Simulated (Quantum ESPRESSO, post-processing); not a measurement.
# Si/GaAs(110) interfaces, stepped through the in-plane cubic lattice constant, part 11 of 11

Aim: how the results for Si/GaAs(110) interfaces change with the in-plane cubic lattice constant.

Quantum ESPRESSO 7.5; plane-wave DFT, LDA, GBRV ultrasoft pseudopotentials.

So far. Step 23 (Relaxing cell and ions, 5.696 Å):  The last row is no step: it is a fresh SCF in the final cell with a new plane-wave basis, -0 meV from the row before. Step 25 (Variable-cell relaxation, 5.696 Å):  The last row is no step: it is a fresh SCF in the final cell with a new plane-wave basis, +1 meV from the row before.

## 26. Self-consistent run, 5.696 Å

The input, m7.bulk.in:

```
&control
  prefix = 'm7.bulk'
  outdir = './out'
  pseudo_dir = './pseudo'
  calculation = 'scf'
  tprnfor = .true.
/
&system
  ibrav = 0
  nat = 4
  ntyp = 2
  ecutwfc = 40
  ecutrho = 200
  occupations = 'smearing'
  smearing = 'fd'
  degauss = 0.002
  nbnd = 28
/
&electrons
  conv_thr = 1e-09
  mixing_beta = 0.4
  electron_maxstep = 120
/
ATOMIC_SPECIES
  Ga  69.7230  ga_lda_v1.4.uspp.F.UPF
  As  74.9216  as_lda_v1.uspp.F.UPF
CELL_PARAMETERS angstrom
  5.69600000000000 0.00000000000000 0.00000000000000
  0.00000000000000 4.02768022600000 0.00000000000000
  0.00000000000000 0.00000000000000 3.94606167900000
ATOMIC_POSITIONS crystal
  Ga  0.001392344400 0.000000000000 0.000000000000
  As  0.248607798600 0.500000000000 0.000000000000
  Ga  0.501392056100 0.500000000000 0.500000000000
  As  0.748607800900 0.000000000000 0.500000000000
K_POINTS automatic
  6 8 8 0 0 0
```

Command:

```sh
$ OMP_NUM_THREADS=1 mpirun -n 4 pw.x -nk 4 -in m7.bulk.in > m7.bulk.out
```

The log of the run:

```text
[banner, memory and clock lines left out]
Program PWSCF v.7.5 starts
[...]
Message from routine setup:
[...]
number of electrons       =        48.00
     number of Kohn-Sham states=           28
     kinetic-energy cutoff     =      40.0000  Ry
     charge density cutoff     =     200.0000  Ry
[...]
number of k points=   100  Fermi-Dirac smearing, width (Ry)=  0.0020
[...]
Dense  grid:    29127 G-vectors     FFT dimensions: (  50,  36,  36)
[...]
Starting wfcs are   32 randomized atomic wfcs
[...]
estimated scf accuracy    <      13.04307477 Ry
[...]
estimated scf accuracy    <       1.55147807 Ry
[...]
estimated scf accuracy    <       0.15068737 Ry
[...]
estimated scf accuracy    <       0.00621203 Ry
[...]
estimated scf accuracy    <       0.00035918 Ry
[...]
estimated scf accuracy    <       0.00005165 Ry
[...]
estimated scf accuracy    <       0.00001453 Ry
[...]
estimated scf accuracy    <       0.00000154 Ry
[...]
estimated scf accuracy    <       0.00000005 Ry
[...]
estimated scf accuracy    <       0.00000004 Ry
[...]
estimated scf accuracy    <          7.0E-09 Ry
[...]
the Fermi energy is     7.1379 ev
!    total energy              =    -909.64763299 Ry
     estimated scf accuracy    <          9.4E-11 Ry
     smearing contrib. (-TS)   =      -0.00000442 Ry
     internal energy E=F+TS    =    -909.64762857 Ry
[...]
one-electron contribution =    -814.90804736 Ry
     hartree contribution      =     422.59892572 Ry
     xc contribution           =    -157.75119769 Ry
     ewald contribution        =    -359.58730923 Ry
     convergence has been achieved in  12 iterations
[...]
Total force =     0.000499     Total SCF correction =     0.000004
[...]
```

The job ended after 37 s (4 MPI ranks of Arm Neoverse V1, shared host; peak memory 0.43 GiB).

This step gave:

```
free energy                          : -12376.3865 eV
Fermi energy                         : 7.138 eV
valence top, on the run's zero       : 7.052 eV
conduction bottom, on the run's zero : 7.218 eV
gap by band count                    : 0.1665 eV
```

## 27. SCF with pw.x, 5.696 Å

System of this step: Si/GaAs(110) superlattice, 6 + 6 layers, a = 5.696 Å in the plane. The cell holds 24 atoms: 12 Si, 6 Ga and 6 As. Its edges and angles: a = 5.696 Å, b = 4.028 Å, c = 23.052 Å, α = 90.0°, β = 90.0°, γ = 90.0°. The structure's axis is c.

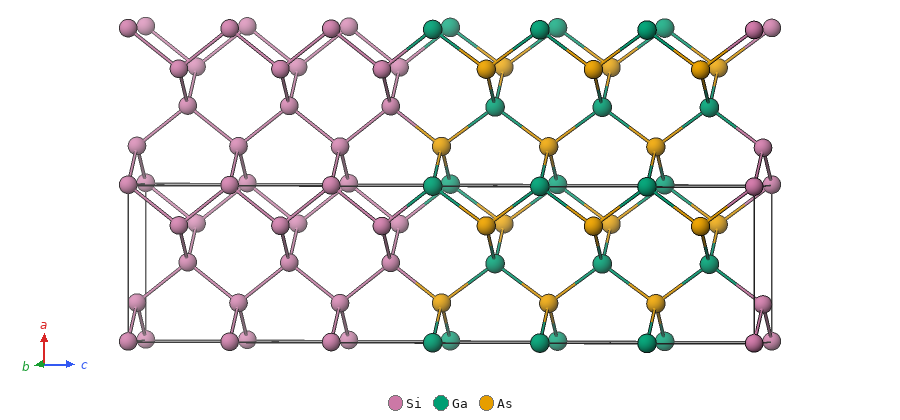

The cell of this step (silicon pink, gallium teal, arsenic orange). 2×1×1 cells are drawn. Some periodic images of atoms are drawn too.

The input, m7.scf.in:

```
&control
  prefix = 'm7.scf'
  outdir = './out'
  pseudo_dir = './pseudo'
  calculation = 'scf'
  tprnfor = .true.
/
&system
  ibrav = 0
  nat = 24
  ntyp = 3
  ecutwfc = 40
  ecutrho = 200
  occupations = 'smearing'
  smearing = 'fd'
  degauss = 0.002
/
&electrons
  conv_thr = 1e-08
  mixing_beta = 0.4
  electron_maxstep = 160
  mixing_mode = 'TF'
  mixing_ndim = 12
/
ATOMIC_SPECIES
  Si  28.0850  si_lda_v1.uspp.F.UPF
  Ga  69.7230  ga_lda_v1.4.uspp.F.UPF
  As  74.9216  as_lda_v1.uspp.F.UPF
CELL_PARAMETERS angstrom
  5.69600000000000 0.00000000000000 0.00000000000000
  0.00000000000000 4.02768022600000 0.00000000000000
  0.00000000000000 0.00000000000000 23.05242531300000
ATOMIC_POSITIONS crystal
  Si  0.004308609600 0.000000000000 0.000000000000
  Si  0.245691438200 0.500000000000 0.000000000000
  Si  0.504308567200 0.500000000000 0.081077805074
  Si  0.745691385000 0.000000000000 0.081077805074
  Si  0.004308609600 0.000000000000 0.162155610147
  Si  0.245691438200 0.500000000000 0.162155610147
  Si  0.504308567200 0.500000000000 0.243233415221
  Si  0.745691385000 0.000000000000 0.243233415221
  Si  0.004308609600 0.000000000000 0.324311220294
  Si  0.245691438200 0.500000000000 0.324311220294
  Si  0.504308567200 0.500000000000 0.405389025368
  Si  0.745691385000 0.000000000000 0.405389025368
  Ga  0.001392344400 0.000000000000 0.486466830441
  As  0.248607798600 0.500000000000 0.486466830441
  Ga  0.501392056100 0.500000000000 0.572055692034
  As  0.748607800900 0.000000000000 0.572055692034
  Ga  0.001392344400 0.000000000000 0.657644553628
  As  0.248607798600 0.500000000000 0.657644553628
  Ga  0.501392056100 0.500000000000 0.743233415221
  As  0.748607800900 0.000000000000 0.743233415221
  Ga  0.001392344400 0.000000000000 0.828822276814
  As  0.248607798600 0.500000000000 0.828822276814
  Ga  0.501392056100 0.500000000000 0.914411138407
  As  0.748607800900 0.000000000000 0.914411138407
K_POINTS automatic
  4 6 1 0 0 0
```

Command:

```sh
$ OMP_NUM_THREADS=1 mpirun -n 4 pw.x -nk 2 -in m7.scf.in > m7.scf.out
```

The log of the run:

```text
[banner, memory and clock lines left out]
Program PWSCF v.7.5 starts
[...]
Message from routine setup:
[...]
number of electrons       =       192.00
     number of Kohn-Sham states=          115
     kinetic-energy cutoff     =      40.0000  Ry
     charge density cutoff     =     200.0000  Ry
[...]
number of k points=    12  Fermi-Dirac smearing, width (Ry)=  0.0020
[...]
Dense  grid:   170443 G-vectors     FFT dimensions: (  50,  36, 200)
[...]
Starting wfcs are  144 randomized atomic wfcs
[...]
negative rho (up, down):  3.477E-02 0.000E+00
[...]
estimated scf accuracy    <    1673.70460340 Ry
[...]
negative rho (up, down):  6.242E-01 0.000E+00
[...]
estimated scf accuracy    <    1159.40596356 Ry
[...]
negative rho (up, down):  5.339E-02 0.000E+00
[...]
estimated scf accuracy    <      51.42859439 Ry
[...]
negative rho (up, down):  2.797E-03 0.000E+00
[...]
estimated scf accuracy    <       4.01609384 Ry
[...]
negative rho (up, down):  9.207E-02 0.000E+00
[...]
estimated scf accuracy    <       4.09132048 Ry
[...]
negative rho (up, down):  9.812E-03 0.000E+00
[...]
estimated scf accuracy    <       4.79032734 Ry
[...]
estimated scf accuracy    <       0.41453477 Ry
[...]
estimated scf accuracy    <       0.04004996 Ry
[...]
estimated scf accuracy    <       0.01628185 Ry
[...]
estimated scf accuracy    <       0.00228080 Ry
[...]
estimated scf accuracy    <       0.00074931 Ry
[...]
estimated scf accuracy    <       0.00009598 Ry
[...]
estimated scf accuracy    <       0.00007904 Ry
[...]
estimated scf accuracy    <       0.00003605 Ry
[...]
estimated scf accuracy    <       0.00002159 Ry
[...]
estimated scf accuracy    <       0.00000574 Ry
[...]
estimated scf accuracy    <       0.00000165 Ry
[...]
estimated scf accuracy    <       0.00000149 Ry
[...]
estimated scf accuracy    <       0.00000225 Ry
[...]
estimated scf accuracy    <       0.00000023 Ry
[...]
estimated scf accuracy    <       0.00000012 Ry
[...]
estimated scf accuracy    <       0.00000001 Ry
[...]
the Fermi energy is     6.6344 ev
!    total energy              =   -2844.40814570 Ry
     estimated scf accuracy    <          4.6E-09 Ry
     smearing contrib. (-TS)   =      -0.00013534 Ry
     internal energy E=F+TS    =   -2844.40801036 Ry
[...]
one-electron contribution =   -4799.92295370 Ry
     hartree contribution      =    2463.52945858 Ry
     xc contribution           =    -524.46243932 Ry
     ewald contribution        =      16.44792407 Ry
     convergence has been achieved in  23 iterations
[...]
Total force =     0.048198     Total SCF correction =     0.000246
[...]
```

Elapsed: 7.6 min, on 4 MPI ranks; peak memory 1.4 GiB; 30 min of CPU time.

Numbers from this step:

- free energy: -38700.1443 eV
- energy at zero smearing: -38700.1434 eV
- Fermi energy: 6.634 eV

## 28. The line-up

Numbers from this step:

* mean potential in the stack, first crystal: 1.989 eV
* valence top over the bulk's mean potential, first crystal: 4.550 eV
* conduction bottom over the bulk's mean potential, first crystal: 4.596 eV
* slope of the running mean in the stack, first crystal: -0.002073 eV/Å
* period along the stack, first crystal: 3.738 Å
* mean potential in the stack, second crystal: 8.725 eV
* valence top over the bulk's mean potential, second crystal: -2.437 eV
* conduction bottom over the bulk's mean potential, second crystal: -2.270 eV
* slope of the running mean in the stack, second crystal: 0.002509 eV/Å
* period along the stack, second crystal: 3.946 Å

## 29. The series side by side

The series in one table:

| the in-plane cubic lattice constant | valence offset (eV) | conduction offset (eV) | gap of the second crystal on the mesh (eV) | period of the second crystal (Å) |
| --- | --- | --- | --- | --- |
| 5.332 Å | 0.2237 | 0.1042 | 0.09256 | 4.137 |
| 5.384 Å | 0.3005 | 0.1917 | 0.2737 | 4.086 |
| 5.436 Å | 0.2225 | 0.2777 | 0.5055 | 4.058 |
| 5.488 Å | 0.07763 | 0.1914 | 0.5067 | 4.032 |
| 5.54 Å | -0.05476 | 0.1137 | 0.4905 | 4.007 |
| 5.592 Å | -0.1775 | 0.04897 | 0.4506 | 3.985 |
| 5.644 Å | -0.2465 | -0.03056 | 0.3443 | 3.965 |
| 5.696 Å | -0.2514 | -0.1302 | 0.1665 | 3.946 |

## 30. Worked from the printed numbers

For the member at 5.696: valence offset = (-2.437 + 8.725) − (4.550 + 1.989) = -0.251 eV, each valence top over its crystal's mean potential plus that mean in the stack.

A least-squares line through the valence offset has a slope of -1.69 eV per unit of the series and misses single members by up to 0.096 eV.

## 31. Outcome

| Item | Value |
| --- | --- |
| valence offset, at 5.332 Å and at 5.696 Å | 0.22, -0.25 eV |
| conduction offset, at 5.332 Å and at 5.696 Å | 0.10, -0.13 eV |
| gap of the second crystal on the mesh, at 5.332 Å and at 5.696 Å | 0.09, 0.17 eV |
| period of the second crystal, at 5.332 Å and at 5.696 Å | 4.14, 3.95 Å |

In words: The series holds 8 members (LDA, GBRV ultrasoft). From 5.332 Å to 5.696 Å the valence offset goes from 0.22 to -0.25 eV by way of 0.30 at 5.384 Å. From 5.332 Å to 5.696 Å the conduction offset goes from 0.10 to -0.13 eV by way of 0.28 at 5.436 Å. From 5.332 Å to 5.696 Å the gap of the second crystal on the mesh goes from 0.09 to 0.17 eV by way of 0.51 at 5.488 Å. From 5.332 Å to 5.696 Å the period of the second crystal falls from 4.14 to 3.95 Å. Interfaces are abrupt and unrelaxed; gaps of this level are too small; no spin-orbit coupling; edges are those of the mesh; strain splits the edges.

[Logs are printed without paths, hosts, clocks, repeated set-up lines and the standing remarks that a program may print on its own settings, such as how far it seeks lower states.]

[Hosts, paths, dates, database ids (printed as entryN), source tags and the programs' standing remarks are cut or masked in the printed files.]

[Maps of the electrostatic potential energy from the unnamed code leave out the sawtooth potential of an applied field or a dipole correction, so their vacuum need not be flat; planar profiles and work functions include it.]
